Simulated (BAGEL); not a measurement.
# CH5NSi (SMILES C[Si]N) at B3LYP/def2-SVPD (density fitting with qzvpp-jkfit)

What is the energy change on altering one bond length of CH5NSi at B3LYP/def2-SVPD (density fitting with qzvpp-jkfit)? 

The calculation is run with BAGEL 1.2.2.

### Step 1. Starting point

The species is CH5NSi (8 atoms), meant as a singlet with charge 0. As SMILES, `C[Si]N`. Geometry: relaxed at PBE0-D4/def2-TZVP. This is one conformer, not always the lowest.

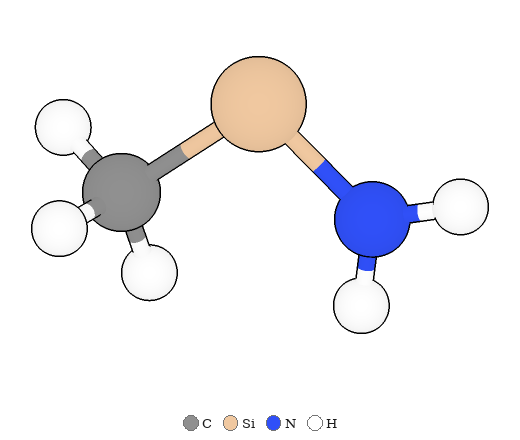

The structure, seen from a chosen angle (carbon grey, silicon light orange, nitrogen blue, hydrogen white).

### Step 2. A single-point energy at B3LYP/def2-SVPD (density fitting with qzvpp-jkfit)

File input.json:

```json
{ "bagel": [

{
  "title": "molecule",
  "basis": "def2-svpd.json",
  "df_basis": "qzvpp-jkfit",
  "angstrom": true,
  "geometry": [
    { "atom": "C", "xyz": [      -0.660000,       0.824700,      -0.552100 ] },
    { "atom": "Si", "xyz": [       0.963800,       0.653800,       0.427700 ] },
    { "atom": "N", "xyz": [       0.932200,      -1.034400,       0.690700 ] },
    { "atom": "H", "xyz": [      -1.026400,      -0.101800,      -1.004300 ] },
    { "atom": "H", "xyz": [      -0.562500,       1.583400,      -1.334100 ] },
    { "atom": "H", "xyz": [      -1.431400,       1.195000,       0.135900 ] },
    { "atom": "H", "xyz": [       1.651200,      -1.501900,       1.220100 ] },
    { "atom": "H", "xyz": [       0.225200,      -1.675700,       0.360300 ] }
  ]
},

{
  "title": "ks",
  "xc_func": "b3lyp"
},

{
  "title": "print",
  "file": "orbitals.molden",
  "orbitals": true
}

]}
```

The basis set def2-SVPD is read from a file made from the Basis Set Exchange's data (not shown).

Started as:

```bash
$ BAGEL_NUM_THREADS=1 BAGEL input.json > input.out
```

The log of the run:

```text
* using 1 threads per process

  ===============================================================
  ===============================================================

  *** Geometry ***

  { "atom" : "C", "xyz" : [     -1.247219,      1.558457,     -1.043318 ] },
  { "atom" : "Si", "xyz" : [      1.821318,      1.235503,      0.808236 ] },
  { "atom" : "N", "xyz" : [      1.761603,     -1.954733,      1.305234 ] },
  { "atom" : "H", "xyz" : [     -1.939615,     -0.192374,     -1.897852 ] },
  { "atom" : "H", "xyz" : [     -1.062971,      2.992192,     -2.521084 ] },
  { "atom" : "H", "xyz" : [     -2.704954,      2.258223,      0.256814 ] },
  { "atom" : "H", "xyz" : [      3.120316,     -2.838180,      2.305655 ] },
  { "atom" : "H", "xyz" : [      0.425566,     -3.166614,      0.680868 ] },

  Number of auxiliary basis functions:      370

  Since a DF basis is specified, we compute 2- and 3-index integrals:
    o Being stored without compression. Storage requirement is 0.032 GB

  Number of basis functions:      104
  Number of electrons      :       32

    * METHOD: MOLECULE                             0.14

  *** Kohn-Sham DFT ***

    * Removing 13380 points whose weight is below 1.00e-10
    * Grid points: 105868

  === Nuclear Repulsion ===
   100.3690905671

       - DIIS with orbital gradients will be used.

  === KS iteration (b3lyp / def2-svpd.json) ===
      0       -361.27824360          0.09033203           0.34
      1       -348.20910514          0.13682676           0.36
      2       -345.27898610          0.17851111           0.35
      3       -372.03732474          0.09958500           0.36
      4       -382.84085129          0.05742480           0.35
      5       -383.49734416          0.06025258           0.37
      6       -385.18490387          0.00898471           0.35
      7       -385.21873148          0.00433268           0.35
      8       -385.22522910          0.00123239           0.34
      9       -385.22581409          0.00021253           0.34
     10       -385.22583254          0.00004563           0.35
     11       -385.22583288          0.00003095           0.34
     12       -385.22583326          0.00000734           0.36
     13       -385.22583328          0.00000180           0.35
     14       -385.22583328          0.00000037           0.36
     15       -385.22583328          0.00000014           0.35
     16       -385.22583328          0.00000007           0.36
     17       -385.22583328          0.00000001           0.34
     18       -385.22583328          0.00000000           0.35
    * SCF iteration converged.

    * Permanent dipole moment:
           (    0.303024,     0.690427,     0.056686) a.u.

    * METHOD: KS                                   7.16

    * METHOD: PRINT                                0.02

  ===============================================================
```

Run time: 7.5 s. Hardware: 1 thread of Arm Neoverse V2, shared host; peak memory 0.49 GiB.

### Step 3. The distorted shape at the same level

File input.json:

```json
{ "bagel": [

{
  "title": "molecule",
  "basis": "def2-svpd.json",
  "df_basis": "qzvpp-jkfit",
  "angstrom": true,
  "geometry": [
    { "atom": "C", "xyz": [      -0.689251,       0.597085,      -0.317495 ] },
    { "atom": "Si", "xyz": [       0.934549,       0.426185,       0.662305 ] },
    { "atom": "N", "xyz": [       0.902949,      -1.262015,       0.925305 ] },
    { "atom": "H", "xyz": [      -1.055651,      -0.329415,      -0.769695 ] },
    { "atom": "H", "xyz": [      -0.562500,       1.583400,      -1.334100 ] },
    { "atom": "H", "xyz": [      -1.460651,       0.967385,       0.370505 ] },
    { "atom": "H", "xyz": [       1.621949,      -1.729515,       1.454705 ] },
    { "atom": "H", "xyz": [       0.195949,      -1.903315,       0.594905 ] }
  ]
},

{
  "title": "ks",
  "xc_func": "b3lyp"
},

{
  "title": "print",
  "file": "orbitals.molden",
  "orbitals": true
}

]}
```

The basis set def2-SVPD is read from a file made from the Basis Set Exchange's data (not shown).

Started as:

```bash
$ BAGEL_NUM_THREADS=1 BAGEL input.json > input.out
```

The log of the run:

```text
* using 1 threads per process

  ===============================================================
  ===============================================================

  *** Geometry ***

  { "atom" : "C", "xyz" : [     -1.302496,      1.128327,     -0.599979 ] },
  { "atom" : "Si", "xyz" : [      1.766042,      0.805373,      1.251575 ] },
  { "atom" : "N", "xyz" : [      1.706326,     -2.384863,      1.748573 ] },
  { "atom" : "H", "xyz" : [     -1.994891,     -0.622504,     -1.454513 ] },
  { "atom" : "H", "xyz" : [     -1.062971,      2.992192,     -2.521084 ] },
  { "atom" : "H", "xyz" : [     -2.760230,      1.828093,      0.700153 ] },
  { "atom" : "H", "xyz" : [      3.065039,     -3.268310,      2.748994 ] },
  { "atom" : "H", "xyz" : [      0.370290,     -3.596744,      1.124208 ] },

  Number of auxiliary basis functions:      370

  Since a DF basis is specified, we compute 2- and 3-index integrals:
    o Being stored without compression. Storage requirement is 0.032 GB

  Number of basis functions:      104
  Number of electrons      :       32

    * METHOD: MOLECULE                             0.14

  *** Kohn-Sham DFT ***

    * Removing 12970 points whose weight is below 1.00e-10
    * Grid points: 106278

  === Nuclear Repulsion ===
    99.2685130873

       - DIIS with orbital gradients will be used.

  === KS iteration (b3lyp / def2-svpd.json) ===
      0       -361.56758496          0.08945080           0.38
      1       -349.25926959          0.12861059           0.35
      2       -345.84676108          0.17892609           0.36
      3       -370.70688737          0.10359139           0.37
      4       -383.66201038          0.05311952           0.38
      5       -384.64159679          0.03560429           0.36
      6       -385.11799611          0.01310920           0.38
      7       -385.18334333          0.00389564           0.37
      8       -385.19078641          0.00077560           0.36
      9       -385.19103287          0.00026150           0.34
     10       -385.19105869          0.00004076           0.36
     11       -385.19105926          0.00002058           0.35
     12       -385.19105941          0.00001111           0.36
     13       -385.19105946          0.00000261           0.36
     14       -385.19105946          0.00000107           0.38
     15       -385.19105946          0.00000018           0.36
     16       -385.19105946          0.00000007           0.39
     17       -385.19105946          0.00000002           0.36
     18       -385.19105946          0.00000001           0.36
    * SCF iteration converged.

    * Permanent dipole moment:
           (    0.296861,     0.760205,    -0.008964) a.u.

    * METHOD: KS                                   7.36

    * METHOD: PRINT                                0.02

  ===============================================================
```

It took 7.8 s on 1 thread of Arm Neoverse V2, shared host; peak memory 0.49 GiB.

### Step 4. Outcome

At B3LYP/def2-SVPD (density fitting with qzvpp-jkfit):

```
                                                         quantity          value
                                        first shape: total energy  -385.22583 Eh
                                       first shape: dipole moment         1.92 D
                                         first shape: HOMO energy       -5.89 eV
                                         first shape: LUMO energy       -1.29 eV
                                       first shape: HOMO–LUMO gap        4.60 eV
                                    distorted shape: total energy  -385.19106 Eh
                                   distorted shape: dipole moment         2.07 D
                                     distorted shape: HOMO energy       -5.94 eV
                                     distorted shape: LUMO energy       -1.34 eV
                                   distorted shape: HOMO–LUMO gap        4.60 eV
energy change with the C1–H5 bond stretched from 1.094 to 1.422 Å       0.946 eV
```

**Reading.** With the C1–H5 bond stretched from 1.094 to 1.422 Å the energy rises by 0.95 eV (91.3 kJ/mol). The first shape isn't relaxed at this level, so the change isn't measured from a minimum.
